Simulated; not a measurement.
# Molecular dynamics of BNH₆ClO₂F (part 2 of 3)

Continued. System: BNH₆ClO₂F. Method: UKS PBE0/STO-3G. It belongs to a series of runs on one base structure; here: dynamics from the start.

Geometry of the input (Å):
```
B  -0.3102  -1.1713  -0.4099
Cl 1.7382  -0.4466  -0.4570
O  -0.5017  -1.9697  -1.4663
O  -0.5778  -1.4838  0.8704
H  -0.5405  1.1905  0.0411
F  -1.0086  0.3358  -0.6707
H  1.2728  1.0155  0.3961
N  0.3350  1.8837  0.7708
H  -0.3767  -1.5880  -2.3318
H  -0.7739  -2.4054  1.0293
H  0.1869  1.8232  1.7639
H  0.5566  2.8160  0.4642
```

Output, continued
```
md step    91: t =    45.50 fs  T =   603.7 K  F+E_penalty+E_count = -21327.72985154 eV  E_kin = 0.780307 eV  conserved = -21326.94954460 eV  (26 SCF iters)
md step    92: t =    46.00 fs  T =   641.3 K  F+E_penalty+E_count = -21327.77827055 eV  E_kin = 0.828947 eV  conserved = -21326.94932381 eV  (26 SCF iters)
md step    93: t =    46.50 fs  T =   699.8 K  F+E_penalty+E_count = -21327.85508316 eV  E_kin = 0.904569 eV  conserved = -21326.95051411 eV  (26 SCF iters)
md step    94: t =    47.00 fs  T =   766.2 K  F+E_penalty+E_count = -21327.94250686 eV  E_kin = 0.990344 eV  conserved = -21326.95216305 eV  (27 SCF iters)
md step    95: t =    47.50 fs  T =   822.2 K  F+E_penalty+E_count = -21328.01580241 eV  E_kin = 1.062714 eV  conserved = -21326.95308860 eV  (25 SCF iters)
md step    96: t =    48.00 fs  T =   856.8 K  F+E_penalty+E_count = -21328.06048836 eV  E_kin = 1.107527 eV  conserved = -21326.95296109 eV  (26 SCF iters)
md step    97: t =    48.50 fs  T =   870.7 K  F+E_penalty+E_count = -21328.07780527 eV  E_kin = 1.125465 eV  conserved = -21326.95233983 eV  (26 SCF iters)
md step    98: t =    49.00 fs  T =   870.6 K  F+E_penalty+E_count = -21328.07727375 eV  E_kin = 1.125346 eV  conserved = -21326.95192786 eV  (26 SCF iters)
md step    99: t =    49.50 fs  T =   862.7 K  F+E_penalty+E_count = -21328.06686887 eV  E_kin = 1.115082 eV  conserved = -21326.95178643 eV  (26 SCF iters)
md step   100: t =    50.00 fs  T =   851.1 K  F+E_penalty+E_count = -21328.05156660 eV  E_kin = 1.100141 eV  conserved = -21326.95142544 eV  (26 SCF iters)
md step   101: t =    50.50 fs  T =   841.9 K  F+E_penalty+E_count = -21328.03895588 eV  E_kin = 1.088250 eV  conserved = -21326.95070563 eV  (25 SCF iters)
md step   102: t =    51.00 fs  T =   843.1 K  F+E_penalty+E_count = -21328.04007166 eV  E_kin = 1.089812 eV  conserved = -21326.95025961 eV  (25 SCF iters)
md step   103: t =    51.50 fs  T =   858.3 K  F+E_penalty+E_count = -21328.06022229 eV  E_kin = 1.109434 eV  conserved = -21326.95078844 eV  (25 SCF iters)
md step   104: t =    52.00 fs  T =   879.7 K  F+E_penalty+E_count = -21328.08936259 eV  E_kin = 1.137086 eV  conserved = -21326.95227659 eV  (26 SCF iters)
md step   105: t =    52.50 fs  T =   889.0 K  F+E_penalty+E_count = -21328.10302327 eV  E_kin = 1.149102 eV  conserved = -21326.95392107 eV  (26 SCF iters)
md step   106: t =    53.00 fs  T =   866.9 K  F+E_penalty+E_count = -21328.07504216 eV  E_kin = 1.120500 eV  conserved = -21326.95454265 eV  (27 SCF iters)
md step   107: t =    53.50 fs  T =   806.2 K  F+E_penalty+E_count = -21327.99545969 eV  E_kin = 1.042088 eV  conserved = -21326.95337176 eV  (27 SCF iters)
md step   108: t =    54.00 fs  T =   720.1 K  F+E_penalty+E_count = -21327.88159622 eV  E_kin = 0.930776 eV  conserved = -21326.95082066 eV  (27 SCF iters)
md step   109: t =    54.50 fs  T =   636.9 K  F+E_penalty+E_count = -21327.77161609 eV  E_kin = 0.823302 eV  conserved = -21326.94831362 eV  (27 SCF iters)
md step   110: t =    55.00 fs  T =   585.1 K  F+E_penalty+E_count = -21327.70343949 eV  E_kin = 0.756303 eV  conserved = -21326.94713605 eV  (27 SCF iters)
md step   111: t =    55.50 fs  T =   578.6 K  F+E_penalty+E_count = -21327.69545206 eV  E_kin = 0.747943 eV  conserved = -21326.94750878 eV  (28 SCF iters)
md step   112: t =    56.00 fs  T =   614.0 K  F+E_penalty+E_count = -21327.74239508 eV  E_kin = 0.793597 eV  conserved = -21326.94879851 eV  (27 SCF iters)
md step   113: t =    56.50 fs  T =   676.0 K  F+E_penalty+E_count = -21327.82413825 eV  E_kin = 0.873816 eV  conserved = -21326.95032213 eV  (28 SCF iters)
md step   114: t =    57.00 fs  T =   746.1 K  F+E_penalty+E_count = -21327.91620467 eV  E_kin = 0.964456 eV  conserved = -21326.95174834 eV  (25 SCF iters)
md step   115: t =    57.50 fs  T =   806.8 K  F+E_penalty+E_count = -21327.99579101 eV  E_kin = 1.042864 eV  conserved = -21326.95292662 eV  (26 SCF iters)
md step   116: t =    58.00 fs  T =   844.3 K  F+E_penalty+E_count = -21328.04498231 eV  E_kin = 1.091341 eV  conserved = -21326.95364161 eV  (26 SCF iters)
md step   117: t =    58.50 fs  T =   851.7 K  F+E_penalty+E_count = -21328.05446699 eV  E_kin = 1.100866 eV  conserved = -21326.95360142 eV  (26 SCF iters)
md step   118: t =    59.00 fs  T =   831.6 K  F+E_penalty+E_count = -21328.02758820 eV  E_kin = 1.074900 eV  conserved = -21326.95268839 eV  (27 SCF iters)
md step   119: t =    59.50 fs  T =   797.0 K  F+E_penalty+E_count = -21327.98138085 eV  E_kin = 1.030242 eV  conserved = -21326.95113857 eV  (26 SCF iters)
md step   120: t =    60.00 fs  T =   767.7 K  F+E_penalty+E_count = -21327.94195226 eV  E_kin = 0.992330 eV  conserved = -21326.94962211 eV  (26 SCF iters)
md step   121: t =    60.50 fs  T =   761.3 K  F+E_penalty+E_count = -21327.93328020 eV  E_kin = 0.984100 eV  conserved = -21326.94918003 eV  (26 SCF iters)
md step   122: t =    61.00 fs  T =   782.3 K  F+E_penalty+E_count = -21327.96173081 eV  E_kin = 1.011255 eV  conserved = -21326.95047532 eV  (26 SCF iters)
md step   123: t =    61.50 fs  T =   816.1 K  F+E_penalty+E_count = -21328.00768128 eV  E_kin = 1.054939 eV  conserved = -21326.95274228 eV  (26 SCF iters)
md step   124: t =    62.00 fs  T =   838.3 K  F+E_penalty+E_count = -21328.03775042 eV  E_kin = 1.083647 eV  conserved = -21326.95410314 eV  (27 SCF iters)
md step   125: t =    62.50 fs  T =   834.6 K  F+E_penalty+E_count = -21328.03205378 eV  E_kin = 1.078743 eV  conserved = -21326.95331110 eV  (27 SCF iters)
md step   126: t =    63.00 fs  T =   813.1 K  F+E_penalty+E_count = -21328.00197078 eV  E_kin = 1.050999 eV  conserved = -21326.95097167 eV  (26 SCF iters)
md step   127: t =    63.50 fs  T =   798.4 K  F+E_penalty+E_count = -21327.98109920 eV  E_kin = 1.032071 eV  conserved = -21326.94902829 eV  (26 SCF iters)
md step   128: t =    64.00 fs  T =   810.8 K  F+E_penalty+E_count = -21327.99702386 eV  E_kin = 1.048010 eV  conserved = -21326.94901389 eV  (26 SCF iters)
md step   129: t =    64.50 fs  T =   849.5 K  F+E_penalty+E_count = -21328.04890826 eV  E_kin = 1.098070 eV  conserved = -21326.95083841 eV  (28 SCF iters)
md step   130: t =    65.00 fs  T =   893.7 K  F+E_penalty+E_count = -21328.10838153 eV  E_kin = 1.155157 eV  conserved = -21326.95322427 eV  (27 SCF iters)
md step   131: t =    65.50 fs  T =   915.5 K  F+E_penalty+E_count = -21328.13825529 eV  E_kin = 1.183354 eV  conserved = -21326.95490151 eV  (27 SCF iters)
md step   132: t =    66.00 fs  T =   895.0 K  F+E_penalty+E_count = -21328.11212793 eV  E_kin = 1.156913 eV  conserved = -21326.95521489 eV  (27 SCF iters)
md step   133: t =    66.50 fs  T =   828.8 K  F+E_penalty+E_count = -21328.02525433 eV  E_kin = 1.071246 eV  conserved = -21326.95400878 eV  (25 SCF iters)
md step   134: t =    67.00 fs  T =   731.6 K  F+E_penalty+E_count = -21327.89716899 eV  E_kin = 0.945671 eV  conserved = -21326.95149822 eV  (27 SCF iters)
md step   135: t =    67.50 fs  T =   633.8 K  F+E_penalty+E_count = -21327.76764765 eV  E_kin = 0.819225 eV  conserved = -21326.94842294 eV  (27 SCF iters)
md step   136: t =    68.00 fs  T =   571.2 K  F+E_penalty+E_count = -21327.68438657 eV  E_kin = 0.738317 eV  conserved = -21326.94606978 eV  (27 SCF iters)
md step   137: t =    68.50 fs  T =   570.4 K  F+E_penalty+E_count = -21327.68305508 eV  E_kin = 0.737359 eV  conserved = -21326.94569597 eV  (26 SCF iters)
md step   138: t =    69.00 fs  T =   635.0 K  F+E_penalty+E_count = -21327.76849375 eV  E_kin = 0.820805 eV  conserved = -21326.94768879 eV  (27 SCF iters)
md step   139: t =    69.50 fs  T =   741.1 K  F+E_penalty+E_count = -21327.90920098 eV  E_kin = 0.957974 eV  conserved = -21326.95122684 eV  (27 SCF iters)
md step   140: t =    70.00 fs  T =   847.3 K  F+E_penalty+E_count = -21328.04998797 eV  E_kin = 1.095260 eV  conserved = -21326.95472748 eV  (27 SCF iters)
md step   141: t =    70.50 fs  T =   912.5 K  F+E_penalty+E_count = -21328.13624269 eV  E_kin = 1.179544 eV  conserved = -21326.95669852 eV  (26 SCF iters)
md step   142: t =    71.00 fs  T =   913.5 K  F+E_penalty+E_count = -21328.13717493 eV  E_kin = 1.180803 eV  conserved = -21326.95637183 eV  (27 SCF iters)
md step   143: t =    71.50 fs  T =   854.2 K  F+E_penalty+E_count = -21328.05806201 eV  E_kin = 1.104127 eV  conserved = -21326.95393479 eV  (27 SCF iters)
md step   144: t =    72.00 fs  T =   763.3 K  F+E_penalty+E_count = -21327.93724882 eV  E_kin = 0.986688 eV  conserved = -21326.95056081 eV  (27 SCF iters)
md step   145: t =    72.50 fs  T =   680.5 K  F+E_penalty+E_count = -21327.82765541 eV  E_kin = 0.879610 eV  conserved = -21326.94804533 eV  (28 SCF iters)
md step   146: t =    73.00 fs  T =   635.7 K  F+E_penalty+E_count = -21327.76936141 eV  E_kin = 0.821657 eV  conserved = -21326.94770391 eV  (27 SCF iters)
md step   147: t =    73.50 fs  T =   634.8 K  F+E_penalty+E_count = -21327.76981499 eV  E_kin = 0.820502 eV  conserved = -21326.94931285 eV  (28 SCF iters)
md step   148: t =    74.00 fs  T =   661.5 K  F+E_penalty+E_count = -21327.80651954 eV  E_kin = 0.855101 eV  conserved = -21326.95141850 eV  (28 SCF iters)
md step   149: t =    74.50 fs  T =   692.6 K  F+E_penalty+E_count = -21327.84791513 eV  E_kin = 0.895199 eV  conserved = -21326.95271563 eV  (28 SCF iters)
these checks for a lower state are left out or cut short: starts, cluster_reference, orbital_swaps, neighbouring_geometries, increment
583 factors; integrals over basis functions are off by at most 3.6e-5 eV
mean field -21327.87318707 eV, -783.7848830732 hartree, gradient 1.3e-5 eV, S^2 0.000000; 0 other end points of the search recorded, 0 dependent functions left out
the calculation of the forces begins
reference -21327.87320649 eV, -783.7848837869 hartree; 30, 30 occupied and 10, 10 virtual orbitals, 583 factors
583 factors; integrals over basis functions are off by at most 3.6e-5 eV
mean field evaluation 1184: about -21327.8732 eV, gradient 1.2e-4 eV
mean field -21327.87318707 eV, -783.7848830732 hartree, gradient 1.3e-5 eV, S^2 0.000000; 1 other end points of the search recorded, 0 dependent functions left out
the calculation of the forces begins
reference -21327.87320649 eV, -783.7848837869 hartree; 30, 30 occupied and 10, 10 virtual orbitals, 583 factors
md step   150: t =    75.00 fs  T =   712.0 K  F+E_penalty+E_count = -21327.87318707 eV  E_kin = 0.920300 eV  conserved = -21326.95288670 eV  (26 SCF iters)
```

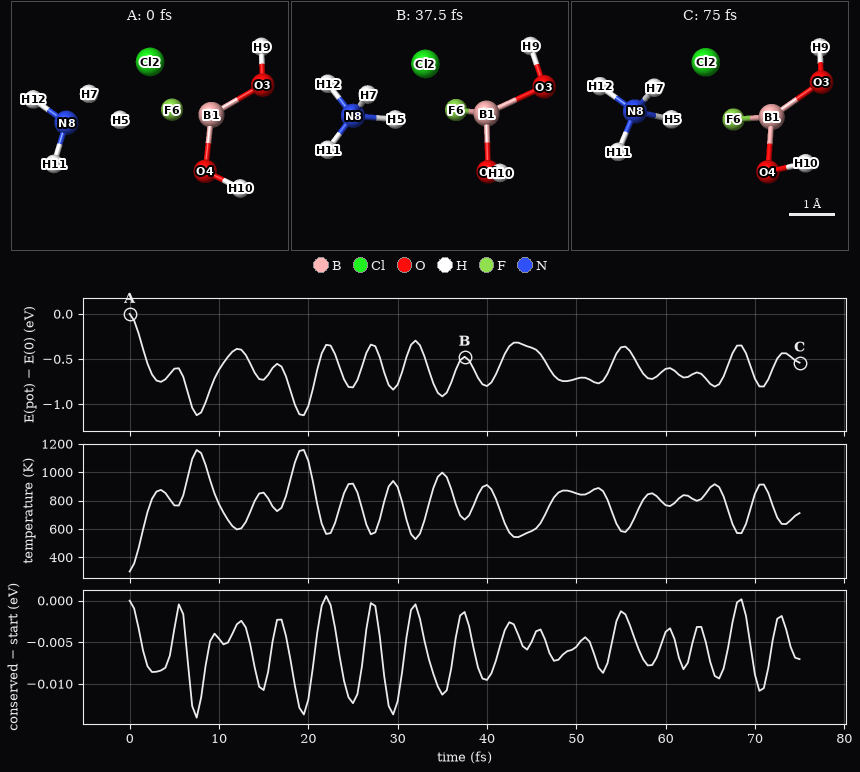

**Figure 1.** Frames of the molecular dynamics (ball-and-stick, seen at a tilt) above the curves, on which the letters mark them. The trajectory kept here has 151 frames over 75 fs. The temperature starts at 300 K, ranges from 300 to 1157 K and averages 757 K over the second half. The potential energy ends 0.540 eV below its first value. The conserved quantity stays within 0.015 eV. After an unweighted best fit of the last frame on the first, the root-mean-square displacement is 0.26 Å, and H10 has moved furthest (0.44 Å).

```
Total energy: -21327.87320649 eV, -783.7848837869 hartree
Atom 0 at    -0.603204    -0.997224    -0.496837 Å, force     2.118890    -2.650437     3.849140 eV/Å
Atom 1 at     1.842225    -0.410313    -0.362962 Å, force    -0.319995     0.856181    -0.115372 eV/Å
Atom 2 at    -0.481378    -1.903961    -1.529141 Å, force    -0.774203     0.290920    -0.071123 eV/Å
Atom 3 at    -0.597411    -1.546756     0.861004 Å, force    -0.180415    -1.342889    -3.110430 eV/Å
Atom 4 at    -0.571833     1.422451     0.069955 Å, force     0.529424    -1.278986    -0.156720 eV/Å
Atom 5 at    -1.078226     0.239471    -0.467658 Å, force    -1.830624     2.374363    -1.462748 eV/Å
Atom 6 at     1.096366     1.074192     0.160723 Å, force     2.229424    -3.250447    -1.136348 eV/Å
Atom 7 at     0.370284     1.773485     0.494369 Å, force    -1.387731     3.269983     2.186442 eV/Å
Atom 8 at    -0.554508    -1.411573    -2.399219 Å, force     0.077016     0.119178    -0.475265 eV/Å
Atom 9 at    -0.373170    -2.525956     0.571806 Å, force    -0.140140     1.101924     1.150014 eV/Å
Atom 10 at     0.353594     1.728471     1.553592 Å, force    -0.087168     0.143092    -0.725652 eV/Å
Atom 11 at     0.669251     2.724159     0.192028 Å, force    -0.234478     0.367118     0.068062 eV/Å
Dipole moment:    -0.854004     1.355438     0.125986 e Å
```

Trajectory as extended XYZ (Å, eV, eV/Å), 18 of the 151 frames kept, from step=0 to step=150
```
12
Properties=species:S:1:pos:R:3:forces:R:3 step=0 time_fs=0.0 energy=-21327.33364 temperature=300.0
B    -0.3102   -1.1713   -0.4099   -0.4137   4.4305  -0.7429
Cl    1.7382   -0.4466   -0.4570   -0.3698   0.6115   0.3952
O    -0.5017   -1.9697   -1.4663   -0.9412  -2.6594   1.6855
O    -0.5778   -1.4838    0.8704    0.1596   2.6261   0.8915
H    -0.5405    1.1905    0.0411    0.9438  -0.1225   0.3470
F    -1.0086    0.3358   -0.6707    1.7107  -1.5413   1.2967
H     1.2728    1.0155    0.3961   -2.6506   2.1199   0.8646
N     0.3350    1.8837    0.7708    1.2600  -6.2241  -4.1911
H    -0.3767   -1.5880   -2.3318    0.5599   1.4805  -2.4367
H    -0.7739   -2.4054    1.0293   -0.4390  -2.8831   0.2000
H     0.1869    1.8232    1.7639   -0.2130   0.2265   2.0063
H     0.5566    2.8160    0.4642    0.3933   1.9354  -0.3161
12
Properties=species:S:1:pos:R:3:forces:R:3 step=9 time_fs=4.5 energy=-21327.99823 temperature=809.0
B    -0.3439   -1.1273   -0.4239    0.4613   3.7184  -1.1941
Cl    1.7414   -0.4411   -0.4445   -0.7592   0.5417   0.3404
O    -0.5271   -1.9721   -1.4801   -0.3288  -0.2873  -2.3355
O    -0.5593   -1.4728    0.8795   -1.1643  -3.0602   1.3477
H    -0.4352    1.1716    0.1328   -1.0214  -0.8262  -1.4441
F    -0.9916    0.2957   -0.6639    1.8991  -0.5232   1.8353
H     1.1227    1.2006    0.5753    2.6580  -1.6755  -0.8346
N     0.3461    1.8571    0.7385   -2.1915   2.7911   2.4536
H    -0.4219   -1.4900   -2.4063   -0.0755  -0.6749   2.0964
H    -0.7669   -2.5162    0.9161    0.6429   2.5158  -0.1683
H     0.1582    1.9241    1.8169    0.2032  -0.4247  -2.1072
H     0.5549    2.8843    0.4351   -0.3236  -2.0949   0.0102
12
Properties=species:S:1:pos:R:3:forces:R:3 step=18 time_fs=9.0 energy=-21328.17287 temperature=945.5
B    -0.3699   -1.0263   -0.4534    1.2880  -2.8096   1.3613
Cl    1.7407   -0.4324   -0.4302   -0.5310   0.5374   0.1456
O    -0.5573   -1.9822   -1.5073   -0.1315   0.8822   2.1313
O    -0.5509   -1.4798    0.9000   -0.0253   3.2740  -1.2850
H    -0.4362    1.0477    0.0266    0.7166   1.1719   0.7244
F    -0.9571    0.2511   -0.6402   -0.0951   1.4556   0.0206
H     1.2985    1.1801    0.6388   -2.2178   0.8219  -0.6141
N     0.3347    1.8414    0.7200    1.6042  -4.8130  -2.2291
H    -0.4595   -1.4116   -2.3079    0.1164   0.4098  -1.5428
H    -0.6911   -2.4242    0.7893   -0.2729  -3.0094  -0.0977
H     0.1286    1.9658    1.6892   -0.8564   0.0443   2.6192
H     0.5268    2.7593    0.3630    0.4048   2.0349  -1.2336
12
Properties=species:S:1:pos:R:3:forces:R:3 step=26 time_fs=13.0 energy=-21327.78828 temperature=649.2
B    -0.3740   -0.9727   -0.4638    1.6728  -6.4696   1.8294
Cl    1.7377   -0.4223   -0.4167   -0.0092   0.7058   0.0875
O    -0.5851   -1.9804   -1.5169    0.5725   3.6796  -0.4470
O    -0.5468   -1.4733    0.9068   -0.4808  -2.1493  -2.4708
H    -0.3679    1.0845    0.0078    0.2348   0.8836   1.1579
F    -0.9263    0.2242   -0.6179   -1.5774   4.0168  -0.9992
H     1.3319    1.1461    0.5855   -2.4007   0.4905  -0.1952
N     0.3281    1.8013    0.6925    1.8970   0.4677  -0.1852
H    -0.4832   -1.3370   -2.3646   -0.2936  -1.8130   1.3361
H    -0.6223   -2.5186    0.6862    0.3068   2.3835   0.8812
H     0.0239    1.9830    1.7365    0.6165  -0.3977  -2.2762
H     0.5231    2.7614    0.1902   -0.5388  -1.7978   1.2814
12
Properties=species:S:1:pos:R:3:forces:R:3 step=35 time_fs=17.5 energy=-21328.02503 temperature=831.6
B    -0.3536   -1.0098   -0.4476    0.3289  -2.4101   0.1675
Cl    1.7340   -0.4074   -0.4012    0.0816   0.4488  -0.0654
O    -0.6112   -1.9462   -1.5213    0.3039  -0.0264   3.0361
O    -0.5465   -1.4776    0.8891   -0.2525   2.3771  -0.9618
H    -0.3534    1.1811    0.0923   -2.1538  -2.0680  -1.3656
F    -0.9049    0.2288   -0.6012   -0.9434   2.4880  -0.5688
H     1.1148    1.1004    0.4852    2.8908  -2.3662  -0.0485
N     0.3402    1.7631    0.6598   -0.7893   0.7713  -0.6283
H    -0.5409   -1.4449   -2.3579    0.1906   1.0297  -1.6382
H    -0.5087   -2.4193    0.6966    0.1240  -3.2175   0.2657
H    -0.0215    1.9464    1.5642   -0.4523   0.3708   2.9031
H     0.4657    2.5983    0.1366    0.6715   2.6025  -1.0960
```

The PBE0/STO-3G dynamics run behind this (12 atoms in its input) took 17 min of wall time on one thread of Arm Neoverse N1, with a peak memory of 0.17 GiB. The command was `dft run input.yaml --threads 1 --pin off --max-ram 2048MiB --backend cpu --events-out ev --progress --plain --runs-dir out`. The host was shared, and the program was a development build.
